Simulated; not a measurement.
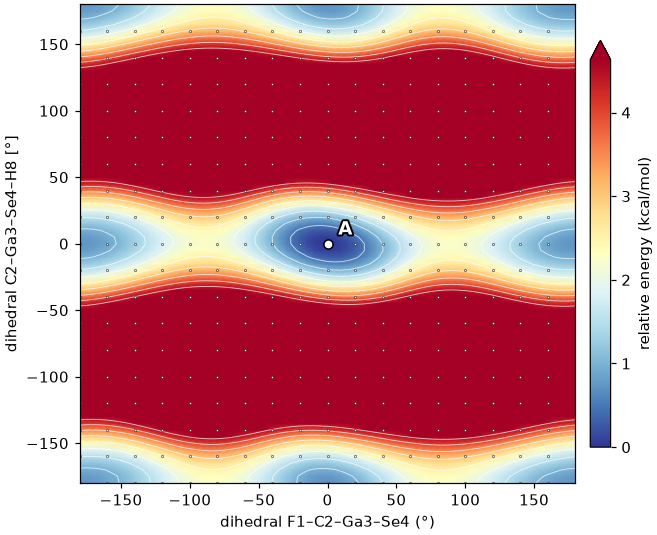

CH₄FGaSe, SMILES F[CH2][GaH][SeH]. The first coordinate is: dihedral F1–C2–Ga3–Se4; the second: dihedral C2–Ga3–Se4–H8. Nothing is relaxed (all other coordinates rigid). The scan uses an 18 × 18 grid. Points are written as (first, second). Energies: kcal/mol, counted from the lowest grid point. Theory: RHF/def2-SVP.

Drawn: a smooth colour map with a few white contour lines, dots at the grid points, one colour for all values above the top of the scale, the well A. Between grid points the surface is interpolated.

> Where is the minimum, and how stiff is the well along each coordinate? Take the well at A.

The interpolated minimum is at dihedral F1–C2–Ga3–Se4 ≈ 0°, dihedral C2–Ga3–Se4–H8 ≈ 0°. The curvatures there are about 0.22 eV/rad² and 0.8 eV/rad², with a cross term of about 0.093 eV/rad². Round the minimum the valley is somewhat tilted: raising dihedral F1–C2–Ga3–Se4 shifts the best value of dihedral C2–Ga3–Se4–H8 downwards (coupling k₁₂/√(k₁₁k₂₂) about 0.2). (1 eV is 23.1 kcal/mol.)

The run behind this (8 atoms in its input) took 34 min (wall time) on one thread of Arm Neoverse N1. Command: `dft run input.yaml --threads 1 --pin off --max-ram 2560MiB --backend cpu --events-out ev --progress --plain --runs-dir out`. The host was shared, so the time is rough. The program was a development build.
